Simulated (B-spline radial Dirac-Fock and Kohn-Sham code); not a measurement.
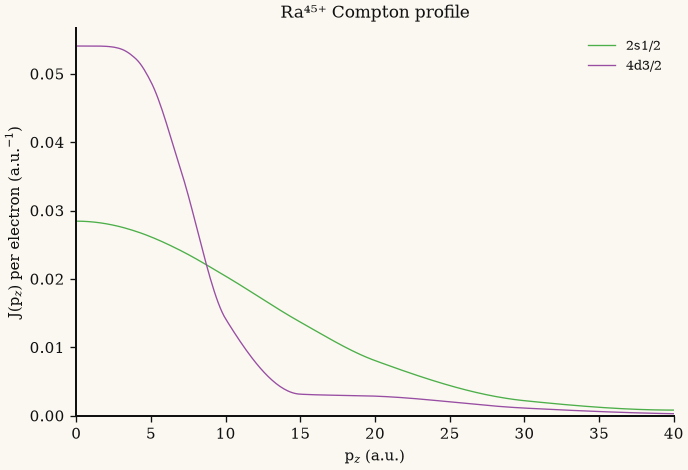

Fig. 1. Compton profiles of the subshells 2s1/2 and 4d3/2, per electron. System: Ra⁴⁵⁺ in the configuration [Kr] 4d7. Computed with a radial B-spline solver: the impulse approximation on Dirac–Fock orbitals (average of configuration). Open shells are averaged over j.

2s1/2: J(0) = 0.0284, half width 15 a.u., ⟨p⟩ = 36.5 a.u.; 4d3/2: J(0) = 0.0541, half width 8.2 a.u., ⟨p⟩ = 12.8 a.u. Of these the tallest at pz = 0 is 4d3/2.
